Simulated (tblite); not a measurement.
Run report: C3H5F3, frequency calculation

System: C3H5F3 (1,1,1-trifluoropropane).
Method: GFN2-xTB harmonic vibrations, gas phase (tblite 0.8.0).

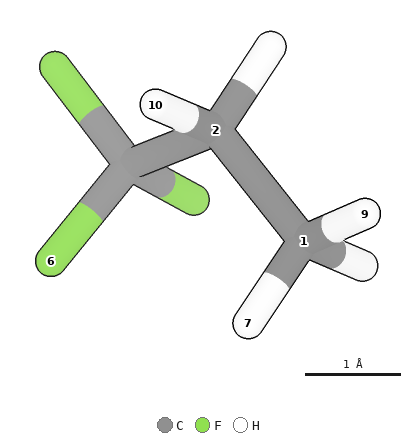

Figure 1. The structure as given in the input (stick view, seen at a tilt; atoms are numbered from 1 in the order of the input). Bond lengths as drawn: C–C 1.51 to 1.52 Å, C–F 1.34 Å and C–H 1.09 Å.

**Input file**
```
{"job": {"kind": "ir", "xc": "GFN2-xTB", "basis": "xTB"}, "charge": 0, "multiplicity": 1}
C     -1.271640     0.226364     0.367087
C     -0.045040    -0.644834     0.120001
C      1.203471     0.202997    -0.011338
F      1.109222     1.112485    -0.993086
F      2.289895    -0.539125    -0.286164
F      1.484161     0.882678     1.110977
H     -1.155451     0.797218     1.285387
H     -1.415809     0.920258    -0.457815
H     -2.155364    -0.399032     0.454880
H      0.118171    -1.337957     0.946973
H     -0.150766    -1.215711    -0.803899
```

The first line tells a small driver script what to run in tblite; the rest is the geometry in Å.

Hardware: 1 CPU thread, shared host.

Command:
```bash
OMP_NUM_THREADS=1 python <driver script> task.json out
```

**Log**
```
mode    cm-1     km/mol
  1      83.4      0.27
  2     202.8      0.94
  3     210.2      0.49
  4     336.5      0.96
  5     380.0      8.25
  6     476.8      8.71
  7     498.0     18.70
  8     568.6     22.97
  9     789.1      1.17
 10     815.1      0.16
 11     987.8    171.09
 12    1003.1    108.68
 13    1063.3    188.17
 14    1113.8     66.31
 15    1150.1    129.84
 16    1192.5    149.57
 17    1231.6     30.90
 18    1320.4     34.44
 19    1416.5      3.08
 20    1447.3      5.16
 21    1489.7      6.38
 22    1491.7     11.45
 23    3000.9      6.99
 24    3005.2      6.13
 25    3048.8     18.45
 26    3050.4     14.15
 27    3058.7     16.73
ZPE 205.950  H(298)-E 225.288  G(298)-E 127.080 kJ/mol  S 329.39 J/(mol K)
```

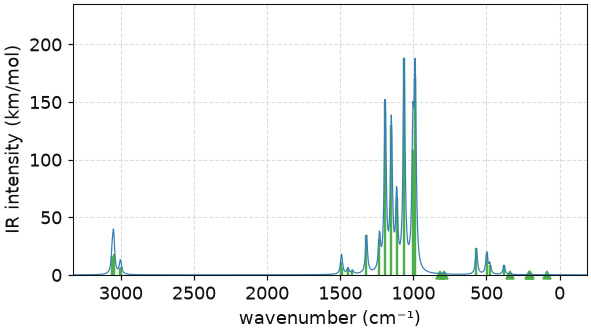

Figure 2. Harmonic infrared spectrum, unscaled: sticks (degenerate modes added up, dark ones marked on the axis) with a Lorentzian envelope of 16 cm⁻¹ full width, scaled to the tallest stick. 27 modes from 83 to 3059 cm⁻¹, none imaginary. The strongest line is at 1063 cm⁻¹ (188 km/mol).

**Results in brief**

- outcome: converged
- total energy: −630.9672 eV
- zero-point energy: 49.2230 kcal/mol
- peak memory: 0.19 GiB

The GFN2-xTB harmonic vibrations run behind this (11 atoms in its input) took 0.23 s of wall time on one thread of Arm Neoverse V1. The machine was shared, so the time is rough.
